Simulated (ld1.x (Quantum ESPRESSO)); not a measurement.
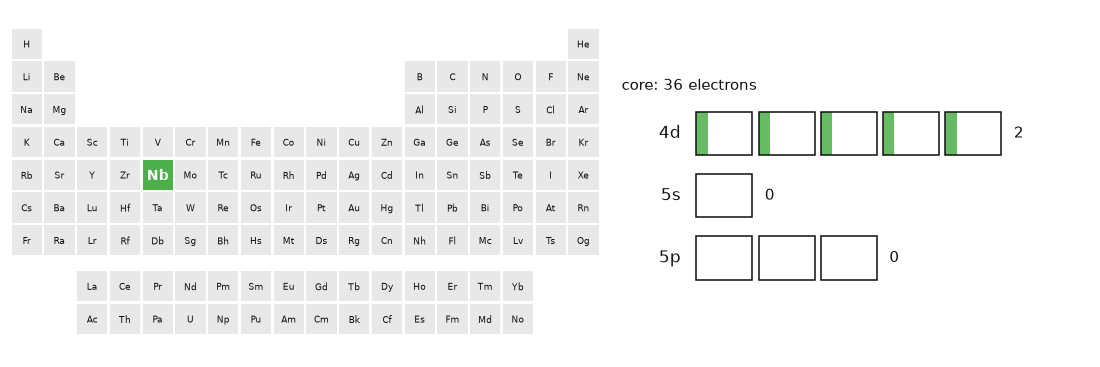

*Left, the place of niobium in the periodic table; right, the valence shells of the reference configuration: a box for each of the 2l + 1 orbitals, shaded by the share of the shell that is filled, with the electron count at the right.*

## Pseudopotential generation for Nb

System: niobium (Nb, Z = 41), core [Kr], reference valence 4d2 5s0 5p0 (an ion of charge +3), valence charge 5.
Method: ultrasoft potential, PBE, scalar-relativistic, made with ld1.x (Quantum ESPRESSO) 7.5.

**Input**
```
 &input
   title='Nb', zed=41., rel=1, dft='PBE', iswitch=3,
   config='[Kr] 4d2 5s0 5p0',
   nld=3, rlderiv=3.25, eminld=-4.0, emaxld=5.0, deld=0.02
 /
 &inputp
   pseudotype=3, tm=.true., lloc=-1, rcloc=1.95,
   nlcc=.true., rcore=1.65,
   which_augfun='PSQ', rmatch_augfun=1.80,
   file_pseudopw='Nb.UPF', file_wfcaegen='ae.wfc', file_wfcncgen='nc.wfc', file_beta='beta', file_chi='chi', file_wfcusgen='us.wfc'
 /
6
5S  1  0   0.00   0.00  2.00  2.35  0.0
5S  1  0   0.00   1.05  2.00  2.35  0.0
5P  2  1   0.00   0.00  2.75  3.00  0.0
5P  2  1   0.00  -1.15  2.75  3.00  0.0
4D  3  2   2.00   0.00  1.95  2.20  0.0
4D  3  2   0.00  -1.90  1.95  2.20  0.0
 &test
   configts(1)='4d2 5s0 5p0'
 /
```

Launched with:
```bash
ld1.x < Nb.in > Nb.out
```

**Output**
```
     Program LD1 v.7.5
     --------------------------- All-electron run ----------------------------

     Nb
     scalar relativistic calculation

     atomic number is 41.00
     dft =PBE   lsd =0 sic =0 latt =0  beta=0.20 tr2=1.0E-14
     Exchange-correlation= PBE
                           (   1   4   3   4   0   0   0)
     mesh =1227 r(mesh) = 100.62774 a.u. xmin = -7.00 dx = 0.01250
     1 Ry =  13.60569312 eV, c = 137.03599908

     n l     nl                  e(Ry)          e(Ha)          e(eV)
     1 0     1S 1( 2.00)     -1384.7108      -692.3554    -18839.9499
     2 0     2S 1( 2.00)      -195.6845       -97.8422     -2662.4226
     2 1     2P 1( 6.00)      -174.9736       -87.4868     -2380.6374
     3 0     3S 1( 2.00)       -34.5692       -17.2846      -470.3386
     3 1     3P 1( 6.00)       -27.7991       -13.8995      -378.2255
     4 0     4S 1( 2.00)        -6.5369        -3.2685       -88.9396
     4 1     4P 1( 6.00)        -4.7501        -2.3750       -64.6280
     3 2     3D 1(10.00)       -16.7357        -8.3678      -227.7003
     4 2     4D 1( 2.00)        -2.2487        -1.1244       -30.5957
     5 0     5S 1( 0.00)        -1.8783        -0.9392       -25.5558
     5 1     5P 1( 0.00)        -1.4611        -0.7305       -19.8788

     final scf error:  5.0E-15 reached in  24 iterations

     Etot =   -7635.892190 Ry,   -3817.946095 Ha, -103891.605858 eV

     Ekin =    7862.418962 Ry,    3931.209481 Ha,  106973.659607 eV
     Encl =  -18310.007127 Ry,   -9155.003563 Ha, -249120.338044 eV
     Eh   =    3047.288615 Ry,    1523.644307 Ha,   41460.473751 eV
     Exc  =    -235.592641 Ry,    -117.796320 Ha,   -3205.401172 eV

     normalization and overlap integrals

     s(1S/1S) =  1.000000  <r> =   0.0361  <r2> =    0.0018  r(max) =   0.0235
     s(2S/2S) =  1.000000  <r> =   0.1580  <r2> =    0.0294  r(max) =   0.1335
     s(2P/2P) =  1.000000  <r> =   0.1377  <r2> =    0.0232  r(max) =   0.1066
     s(3S/3S) =  1.000000  <r> =   0.4431  <r2> =    0.2250  r(max) =   0.3961
     s(3P/3P) =  1.000000  <r> =   0.4457  <r2> =    0.2314  r(max) =   0.3912
     s(4S/4S) =  1.000000  <r> =   1.1466  <r2> =    1.4872  r(max) =   1.0242
     s(4P/4P) =  1.000000  <r> =   1.2721  <r2> =    1.8472  r(max) =   1.1179
     s(3D/3D) =  1.000000  <r> =   0.4328  <r2> =    0.2259  r(max) =   0.3325
     s(4D/4D) =  1.000000  <r> =   1.7132  <r2> =    3.4418  r(max) =   1.3999
     s(5S/5S) =  1.000000  <r> =   2.8048  <r2> =    8.7892  r(max) =   2.5829
     s(5P/5P) =  1.000000  <r> =   3.2409  <r2> =   11.7492  r(max) =   3.0009

     ------------------------ End of All-electron run ------------------------

     --------------------- Generating US pseudopotential ---------------------

      Generating local potential from pseudized AE potential:
      Matching radius rcloc =   1.9500

      Local pseudo, rcloc= 1.938 Estimated cut-off energy=     6.17 Ry

      Computing core charge for nlcc:

       r > 1.67 : true rho core
       r < 1.67 : rho core = a sin(br)/r    a=   4.45  b=   1.58

      Integrated core pseudo-charge :   6.24
      Wfc-us  5S rcutus= 2.367  Estimated cut-off energy=    21.64 Ry
      Wfc-us  5S rcutus= 2.367  Estimated cut-off energy=    11.97 Ry
      Wfc-us  5P rcutus= 2.964  Estimated cut-off energy=     8.50 Ry
      Wfc-us  5P rcutus= 2.964  Estimated cut-off energy=     8.96 Ry
      Wfc-us  4D rcutus= 2.196  Estimated cut-off energy=    24.29 Ry
      Wfc-us  4D rcutus= 2.196  Estimated cut-off energy=    26.22 Ry

      Problem with multipole  5  2:  5  2 l3=  4     -0.0000122

     Q pseudized with Bessel functions
     Expected ecutrho=     137.7163 due to l1=  2   l2=  2

 %%%%%%%%%%%%%%%%%%%%%%%%%%%%%%%%%%%%%%%%%%%%%%%%%%%%%%%%%%%%%%%%%%%%%%%%%%%%%%
     Error in routine chargeps (1):
     negative rho
 %%%%%%%%%%%%%%%%%%%%%%%%%%%%%%%%%%%%%%%%%%%%%%%%%%%%%%%%%%%%%%%%%%%%%%%%%%%%%%

     stopping ...
```

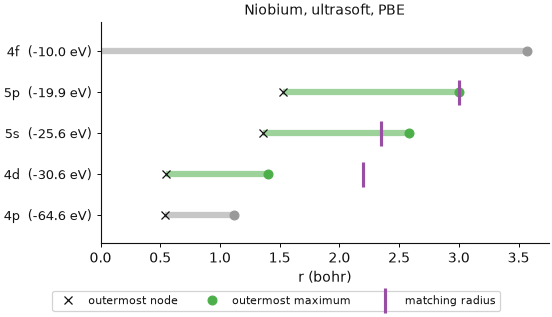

*Outer shells of the all-electron reference atom: each bar runs from the outermost node (or the nucleus) to the outermost maximum of u(r); the tick is the radius chosen for the pseudo-wave. Shells without a tick have no pseudo-wave of their own. Levels, nodes and maxima are from ld1.x, scalar-relativistic.*

- Radii against the shells: 4d: 2.20 bohr, outside the maximum; 5s: 2.35 bohr, between node and maximum; 5p: 3.00 bohr, between node and maximum.

**Outcome**

- outcome: ended with an error
- hardware: 1 CPU thread, shared host

**What went wrong**

The generator stopped with the message “chargeps: negative rho”. In words: the spherical valence density built from the smooth waves and the augmentation charge turned negative at some radius.

The run behind this lasted 0.14 s of wall time on one thread (processor not recorded).
